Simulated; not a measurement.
# Layer-resolved density of states of NO/Fe(100)

The density of states of NO/Fe(100), projected onto the atoms of each layer (PBE, 5 × 5 k-points in the plane). Symbols along the top name the layers, the dashed line is the Fermi level. The brightest or darkest 1 % of values share one colour.

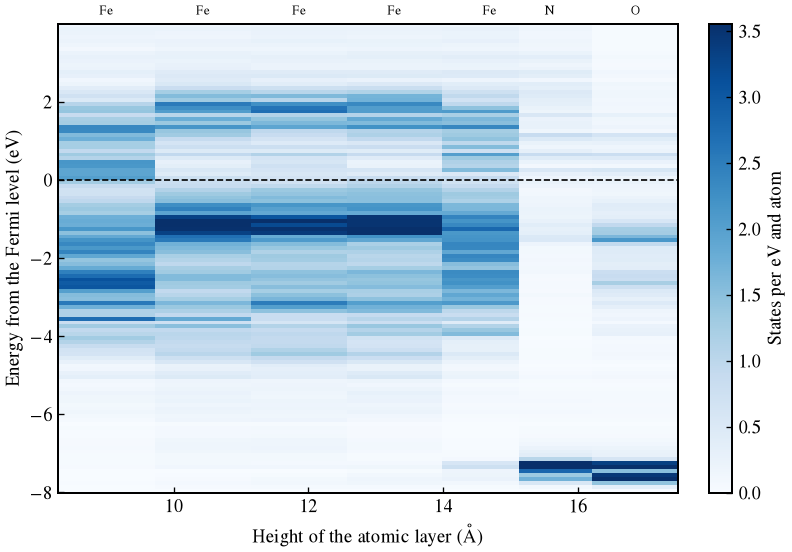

Within 1 eV of the Fermi level the Fe layers at 9.0 and 14.7 Å have the most states, 1.35 per eV and atom, and the N layer at 15.6 Å (one atom a cell, where full layers have four) the fewest, 0.26. There is one NO to 32.9 Å² of surface. NO sits on the upper face alone, in hollows; whether it would rather sit elsewhere isn't told here. The lower face is bare.

Values given without a source come from calculations.

The run (relaxation of atoms and DOS, PBE, spin-polarised, Fe20NO, 22 atoms, k-mesh 5×5×1, cutoff 420 eV) took 13 min on 4 threads of Intel Xeon 6975P-C (Granite Rapids), shared host.
